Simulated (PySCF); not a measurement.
**Run report: C$_{4}$H$_{11}$N, NMR shielding calculation**

The run: NMR shielding calculation of C$_{4}$H$_{11}$N (isobutylamine), SMILES CC(C)CN. Method and program: GIAO PBE0/pcSseg-1 NMR shielding, non-relativistic, IEF-PCM acetonitrile (PySCF 2.14.0).

The geometry comes from this level: PBE0-D3(BJ)/def2-SVP. It belongs to a series of runs on one base structure; here: solvent acetonitrile. Figures and captions count atoms from 1; the log counts them from 0 in places.

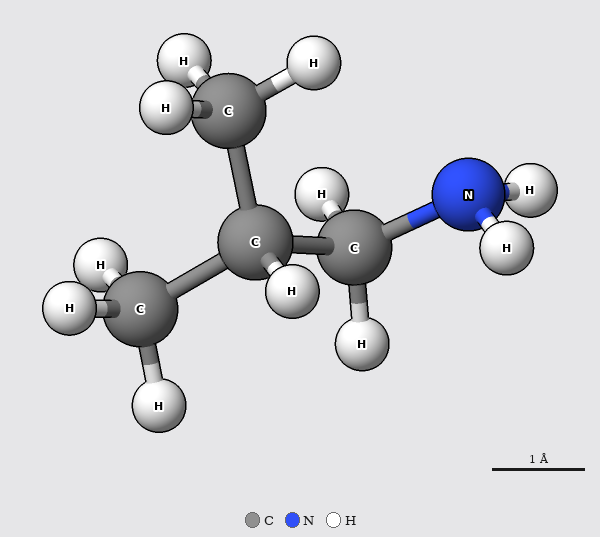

Fig. 1: The structure (ball-and-stick view, seen at a tilt). Bond lengths as drawn: C–C 1.52 to 1.53 Å, C–H 1.10 to 1.11 Å, C–N 1.45 Å and H–N 1.02 Å.

## Input
```
{"job": {"kind": "nmr", "xc": "PBE0", "basis": "pcSseg-1", "solvent": "acetonitrile", "pop": true}, "charge": 0, "multiplicity": 1}
C     -0.760713     1.282373     0.232295
C     -0.324024    -0.176571     0.256924
C     -1.425351    -1.106441    -0.234795
C      0.961260    -0.388011    -0.543414
N      2.058773     0.396115    -0.013574
H     -1.608304     1.461401     0.911908
H     -1.079063     1.573546    -0.783144
H      0.073523     1.936464     0.521949
H     -0.096558    -0.446888     1.307028
H     -2.346560    -0.981942     0.354762
H     -1.125658    -2.164524    -0.171418
H     -1.676525    -0.893208    -1.287504
H      0.778502    -0.065764    -1.584600
H      1.165592    -1.479979    -0.594169
H      2.335959     0.041664     0.900231
H      2.878409     0.323329    -0.610886
```

The first line tells a small driver script what to run in PySCF; the rest is the geometry in Å.

Run on 1 CPU thread, shared host.

Launched with:
```bash
OMP_NUM_THREADS=1 python <driver script> task.json out
```

## The program's output
```
coarse grid: 12232 points
cycle   1  E = -213.4398792164  dE =  2.419e-01  |g| = 4.308e-01  |ddm| = 3.232e+00
cycle   2  E = -213.4286534789  dE =  1.123e-02  |g| = 4.958e-01  |ddm| = 7.895e-01
cycle   3  E = -213.4878058714  dE = -5.915e-02  |g| = 3.070e-02  |ddm| = 4.196e-01
cycle   4  E = -213.4879375866  dE = -1.317e-04  |g| = 1.659e-02  |ddm| = 3.079e-02
cycle   5  E = -213.4879954125  dE = -5.783e-05  |g| = 3.461e-03  |ddm| = 1.449e-02
cycle   6  E = -213.4879979618  dE = -2.549e-06  |g| = 7.590e-04  |ddm| = 3.306e-03
final grid: 114920 points
cycle   7  E = -213.5158926205  dE = -3.390e-05  |g| = 8.533e-03  |ddm| = 2.696e-02
cycle   8  E = -213.5158861439  dE =  6.477e-06  |g| = 1.003e-02  |ddm| = 1.532e-02
cycle   9  E = -213.5159113322  dE = -2.519e-05  |g| = 3.672e-04  |ddm| = 8.175e-03
cycle  10  E = -213.5159113555  dE = -2.330e-08  |g| = 1.743e-04  |ddm| = 3.892e-04
cycle  11  E = -213.5159113621  dE = -6.595e-09  |g| = 2.967e-05  |ddm| = 1.374e-04
cycle  12  E = -213.5159113622  dE = -1.749e-10  |g| = 1.069e-05  |ddm| = 3.519e-05
```

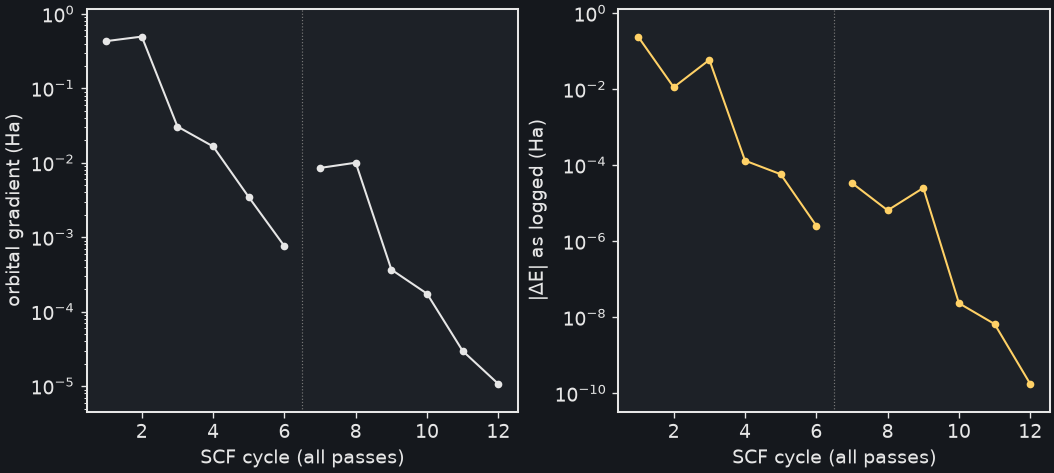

Fig. 2: Convergence of the self-consistent field: orbital gradient and size of the energy change against the SCF cycle. The dotted line marks the change from a coarse to the final integration grid. The first 6 cycles use a coarse grid, the final grid takes over at cycle 7, and the field converges after 12 cycles in all.

```
converged SCF energy = -213.5159113622

GIAO shielding tensors (ppm)
atom      isotropic    diamagn.    paramagn.     s11        s22        s33       span
  0 C      164.373     247.900     -83.527    147.501    159.752    185.868     38.367
  1 C      151.682     245.373     -93.691    144.184    150.755    160.106     15.922
  2 C      162.667     247.157     -84.491    146.898    153.358    187.744     40.846
  3 C      131.660     245.651    -113.991    112.515    129.689    152.778     40.263
  4 N      233.566     314.196     -80.630    192.472    250.143    258.083     65.611
  5 H       30.368      29.947       0.421     26.315     27.849     36.940     10.625
  6 H       30.981      30.426       0.555     27.766     28.374     36.804      9.038
  7 H       29.255      30.098      -0.843     23.760     29.291     34.713     10.952
  8 H       30.072      32.462      -2.390     26.930     28.264     35.023      8.093
  9 H       30.172      29.455       0.717     25.919     27.809     36.790     10.871
 10 H       30.252      29.761       0.491     25.913     27.842     37.002     11.088
 11 H       30.757      30.042       0.715     27.312     28.606     36.353      9.041
 12 H       29.366      31.213      -1.846     25.546     29.488     33.065      7.519
 13 H       28.342      31.217      -2.874     22.385     29.445     33.198     10.813
 14 H       31.104      30.976       0.129     24.025     28.799     40.489     16.464
 15 H       30.361      29.292       1.069     22.792     26.822     41.470     18.677
```

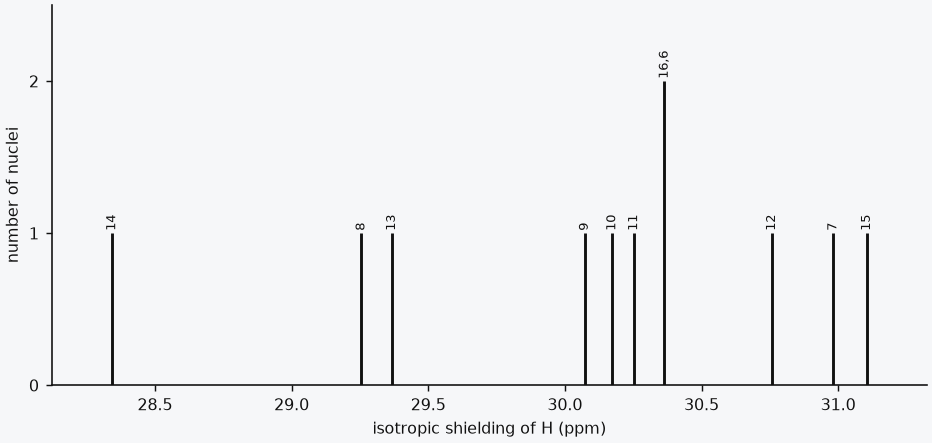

Fig. 3: Isotropic shieldings of the hydrogen nuclei in this fixed geometry, labelled by atom number; shielding grows to the right, so chemical shift grows to the left. The least shielded is H14 (28.3 ppm), the most shielded H15 (31.1 ppm).

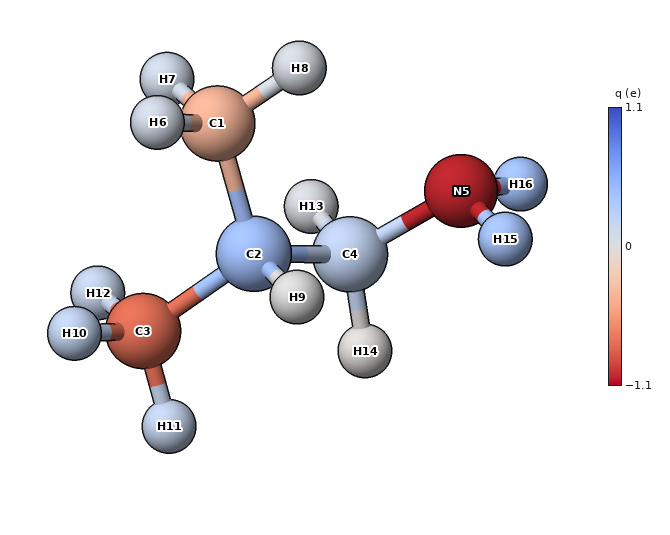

Fig. 4: ESP-fitted charges, as the colour of each atom (ball-and-stick view, seen at a tilt; atoms are numbered from 1 in the order of the input). By element: C −0.75 to +0.40, N −1.03 and H −0.02 to +0.40 e.

## Key numbers

| quantity | value |
| --- | --- |
| outcome | converged |
| total energy | −213.515911 hartree |
| HOMO | −6.77 eV |
| LUMO | 1.64 eV |
| dipole moment | 1.81 D |
| isotropic shielding, C | 131.7 to 164.4 ppm |
| isotropic shielding, N | 233.6 ppm |
| isotropic shielding, H | 28.3 to 31.1 ppm |
| wall time | 11 s |
| peak memory | 0.83 GiB |

Hardware used: one thread of Intel Xeon 6975P-C. The machine was shared with other jobs.
